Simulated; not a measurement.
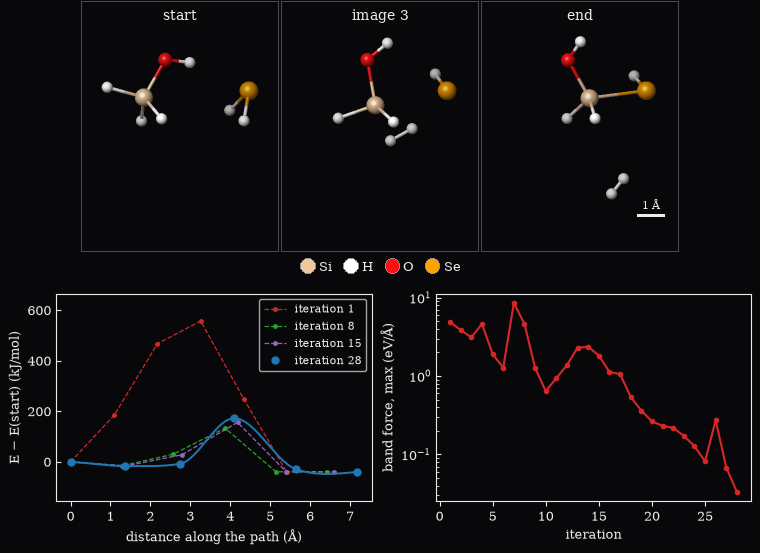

A search for the minimum-energy path of SiH$_{6}$SeO, made up at the start of SiH4O and H2Se by the nudged elastic band. Images are numbered from 0 (start) to 5 (end). The plot follows the band through its iterations. The picture is a ball-and-stick view, seen at a tilt.

Computed with an electronic-structure code, RKS PBE0-D4/6-31G. Set-up: 4 movable images; climbing image.

> Did the band converge, and can the barrier be trusted?

The run is converged, with reservations. The band converged in 28 iterations. The largest component of the band force went from 4.9 to 0.033 eV/Å. The climbing image converged on the top of the path. The largest force component is 2.55 eV/Å at the start and 2.38 eV/Å at the end; unless such forces sit on atoms held in place, that end is no minimum, and the barrier measured from it can be far off. The first iteration put the highest image at 557.6 kJ/mol. Relative to the start the highest point is image 3 at +172.8 kJ/mol and the end lies at −39.4 kJ/mol, but the profile dips to −16.5 kJ/mol at image 1 on the way, so an end point isn't at the bottom of its valley along this path.

Limits of the set-up: the start holds two separate molecules, 2.6 Å apart at their closest, whose relative position is a soft coordinate; the basis has no polarisation functions, which atoms past neon need.

Cost: 2.5 min on 4 threads of Arm Neoverse V1, on a shared host.
